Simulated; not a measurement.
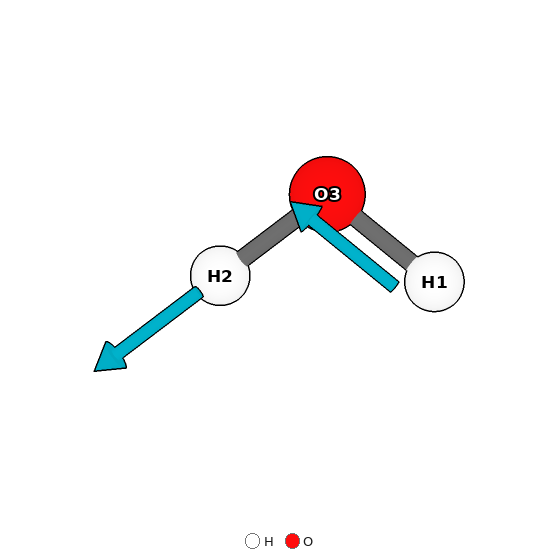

The arrows show one normal mode. Harmonic vibrations computed with RKS PBE0-D4/def2-TZVP at a stationary point of the same level.

Question: What kind of motion is it?

Answer: Mostly out-of-phase stretching of 2 O–H bonds.

Question: Estimate its harmonic wavenumber.

Answer: 3959 cm⁻¹; it is mode 3 of 3 counted from the lowest.

Run time: a run of the PBE0-D4/def2-TZVP vibrational analysis behind this (3 atoms in its input) took 0.5 s (wall time) on 8 threads of Arm Neoverse V1. The host was shared, so the time is rough. The program was a development build.
